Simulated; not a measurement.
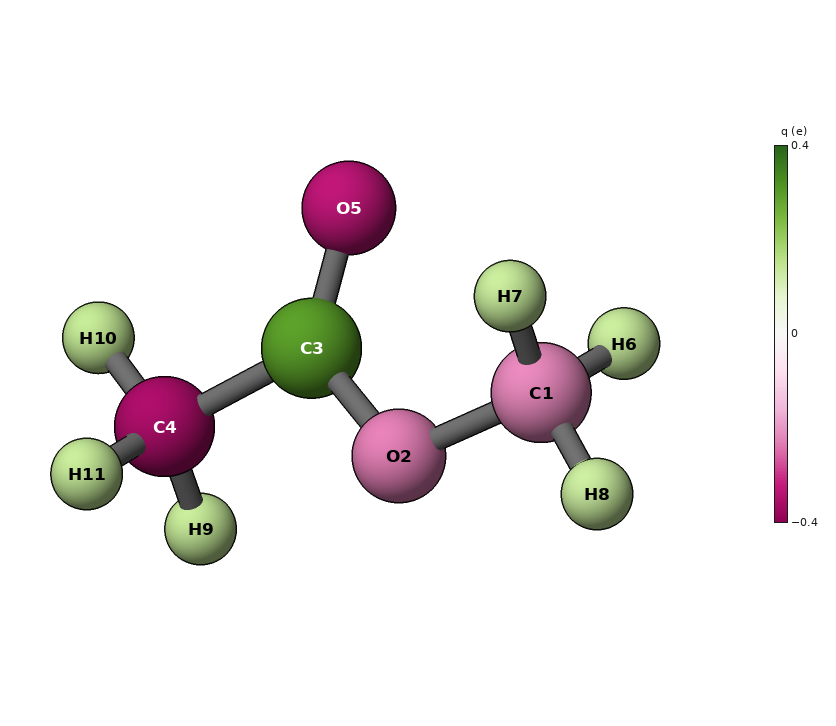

Atoms are coloured by their Mulliken charges. The geometry was computed by an optimisation with PBE0-D4/def2-TZVP. No frequency run is at hand to confirm it as a minimum. Method: RKS PBE0-D4/def2-TZVP.

Which atom carries the highest charge (most positive or least negative)?

Answer. C3 (0.30 e).

And the lowest?

Answer. C4 (−0.36 e).

List the Mulliken charges.

```json
{"atom": "C1", "value (e)": "−0.22"}
{"atom": "O2", "value (e)": "−0.23"}
{"atom": "C3", "value (e)": "0.30"}
{"atom": "C4", "value (e)": "−0.36"}
{"atom": "O5", "value (e)": "−0.33"}
{"atom": "H6", "value (e)": "0.14"}
{"atom": "H7", "value (e)": "0.14"}
{"atom": "H8", "value (e)": "0.14"}
{"atom": "H9", "value (e)": "0.14"}
{"atom": "H10", "value (e)": "0.15"}
{"atom": "H11", "value (e)": "0.14"}
```

Mulliken values depend strongly on the basis set and can even reverse the polarity of a bond.

Timing: the PBE0-D4/def2-TZVP relaxation behind this (11 atoms in its input) needed 14 s on one NVIDIA H100 GPU, with 2 threads (processor not recorded). The GPU was shared, and the program was a development build.
